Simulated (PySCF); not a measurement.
Polarizability calculation, with input and output: SiH₃ (charge −1)

SiH₃, charge −1, SMILES [SiH3-], computed with BLYP/cc-pVTZ, RKS (PySCF 2.14.0).

The geometry comes from this level: PBE0-D4/def2-TZVPD.

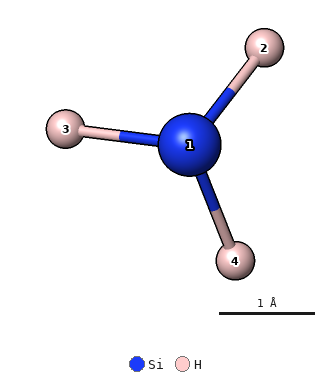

Fig. 1: The input geometry (ball-and-stick view, seen at a tilt; atoms are numbered from 1 in the order of the input).

## Input file (run.py)
```python
import numpy
from pyscf import gto, dft
from pyscf.prop.polarizability import rks

mol = gto.Mole()
mol.atom = '''
Si     1.019885    -0.095809    -0.568619
H      0.806157     1.175977     2.052054
H     -0.564083    -2.425841     0.201823
H     -1.261959     1.345863    -1.685258
'''
mol.verbose = 3
mol.unit = 'bohr'
mol.max_memory = 40
mol.charge = -1
mol.basis = 'cc-pvtz'
mol.build()

mf = dft.RKS(mol, xc='blyp')
mf.direct_scf_tol = 1e-08
mf.max_cycle = 60
mf.conv_tol = 1e-08
mf.grids.level = 4
mf.kernel()

etot = mf.e_tot
print('Final energy', etot)
pol = rks.Polarizability(mf)
alpha = pol.polarizability()
print('isotropic polarizability %.4f bohr^3' % (numpy.trace(alpha) / 3))
alpha_w = pol.polarizability_with_freq(freq=0.0774)
```

Launched with:
```bash
OMP_NUM_THREADS=1 python run.py
```

## What the program printed
```
converged SCF energy = -291.269856946033
Final energy -291.26985694603326
isotropic polarizability 46.3919 bohr^3
```

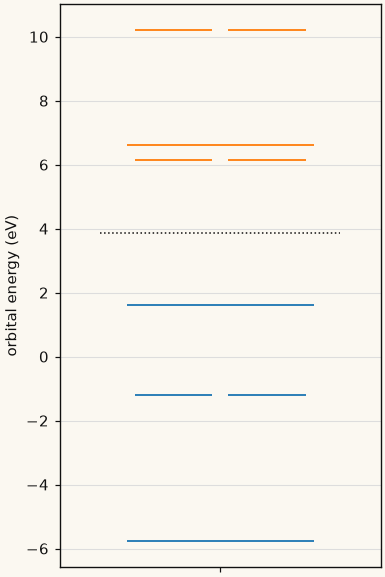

Fig. 2: Orbital energies near the frontier; the dotted line parts filled from empty levels, and levels within 0.02 eV of each other stand side by side. Highest filled 1.61 eV, lowest empty 6.14 eV, 4.53 eV apart.

## Results in brief

```csv
quantity,value
outcome,converged
total energy,−291.269857 hartree
basis functions,76
HOMO,1.61 eV
LUMO,6.14 eV
hardware,"1 thread of Arm Neoverse V2, 24 GiB of memory available, shared host"
wall time,3 min
peak memory,0.38 GiB
```

Also noted for this run: dipole of an ion depends on the origin.
